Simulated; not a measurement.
C₂H₁₀BN: several calculations on one system

Part 1: Relaxation

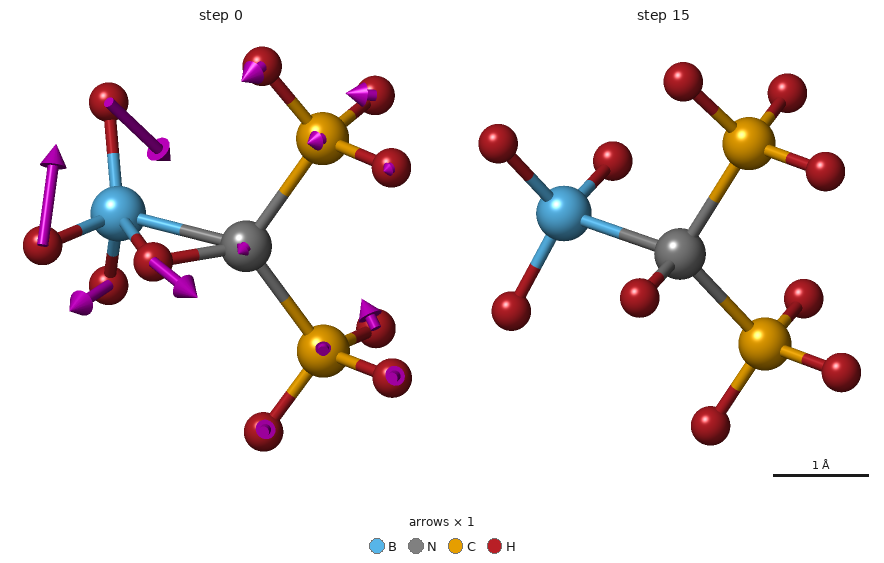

The structure of C2H10BN (started from a transition state, displaced along its imaginary mode) before (left) and after (right) a relaxation, at one scale. The purple arrows give the displacements, at their true length.

The picture is a ball-and-stick view, seen at a tilt.

The calculation used RKS PBE0-D4/def2-TZVP. Settings: force threshold 0.005 eV/Å; at most 200 steps.

Summarise the run.

Answer. The largest move after the best rigid fit is that of an H atom, 1.21 Å. By element the largest moves are H 1.21 Å, C 0.23 Å, N 0.13 Å, B 0.05 Å. Near-neighbour distances that change, for instance: B–H 1.437 → 2.136 Å, H–N 1.079 → 1.016 Å, B–N 1.656 → 1.624 Å, B–H 1.199 → 1.216 Å. Bond angles that change, for instance: B–N–H 59.0° → 105.6°, C–N–H 121.2° → 108.0°, N–B–H 95.8° → 105.7°. Among other motions, groups turn about B–N by about 60°. Over 14 accepted moves (15 points after the start) the energy falls by 1.302 eV. The largest force component goes from 2.1 to 0.0045 eV/Å. The line search rejected the trial step at point 5 of the run, counted from 0.

Part 2: Relaxation

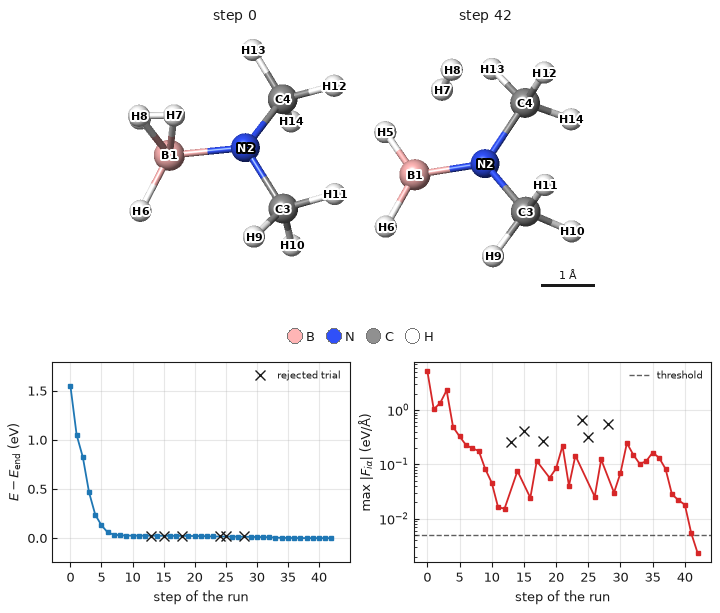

First and last geometry of a relaxation of C₂H₁₀BN (started from a transition state, displaced along its imaginary mode), with the history of the run. Style: ball-and-stick. Shown at a tilt.

These are results of an electronic-structure code, RKS PBE0-D4/def2-TZVP, not measurements. (force threshold 0.005 eV/Å; at most 200 steps)

### Did the run converge, and what did it change?

It converged. The largest move after the best rigid fit is that of H8, 2.05 Å. By element the largest moves are H 2.05 Å, B 0.72 Å, N 0.61 Å, C 0.19 Å. Some distances before and after: B1–H8 1.542 → 3.871 Å, B1–H7 1.437 → 3.126 Å, H7–H8 0.667 → 0.747 Å, B1–N2 1.463 → 1.385 Å. Bonds break, among them: B1–H7 (1.44 → 3.13 Å). Among the angles between lasting bonds that change: H5–B1–H6 115.2° → 122.1°, B1–N2–C3 117.5° → 123.5°, C3–N2–C4 116.7° → 113.1°. Over 36 accepted moves (42 points after the start) the energy falls by 1.548 eV. The largest force component goes from 5.2 to 0.0023 eV/Å. The line search rejected the trial steps at points 13, 15, 18, 24, 25, 28 of the run, counted from 0.

Part 3: Reaction

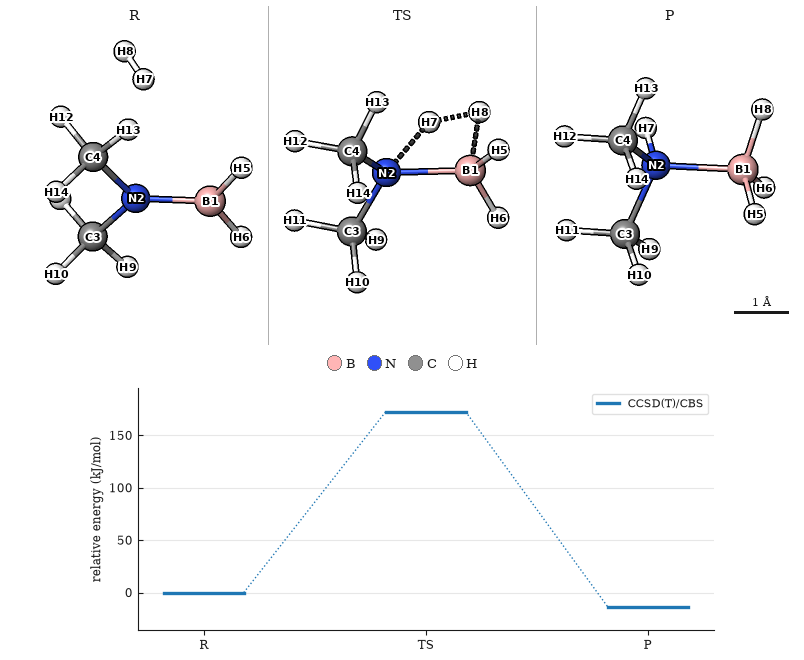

A reaction step of C$_{2}$H$_{10}$BN, with its energy diagram. Style: ball-and-stick. Shown from a free direction. Dashed sticks mark bonds that form or break.

Stationary points at PBE0-D4/def2-TZVP, single-point energies with CCSD(T)/CBS (def2-TZVPP where no basis is named). The energies are electronic, without zero-point or thermal terms, and both ends are the minima reached downhill from the saddle, with any fragments still in contact. CCSD(T)/CBS stands for a frozen-core estimate: MP2 correlation extrapolated from def2-TZVPP and def2-QZVPP, CCSD(T) minus MP2 from the smaller set.

What happens, and what does it cost?

Answer. Counted by bonded pieces, R holds C₂H₈BN + H₂ and P holds C₂H₁₀BN. From R over the saddle to P, bonds form: B1–H8 (3.87 → 1.38 → 1.21 Å), N2–H7 (2.81 → 1.43 → 1.02 Å). A bond breaks: H7–H8 (0.75 → 0.96 → 2.48 Å). The saddle has one imaginary mode, 1248i cm⁻¹. With CCSD(T)/CBS the barrier is 172.6 kJ/mol from R and 186.2 kJ/mol from P, and P lies 13.5 kJ/mol below R.

Wall time of the runs with 14 atoms in the input, where recorded: PBE0-D4/def2-TZVP (2 runs), 41 s to 1.7 min each; PBE0-D4/def2-TZVP vibrational analysis (3 runs), 2.4 min each. They ran on 4 threads of Arm Neoverse V1. Launch command: `dft run in.yaml --threads 4 --pin off --events-out ev --progress --plain --max-ram 9574MiB`. The times give a sense of scale, and aren't a controlled comparison. The hosts were shared with other jobs. The program was a development build.
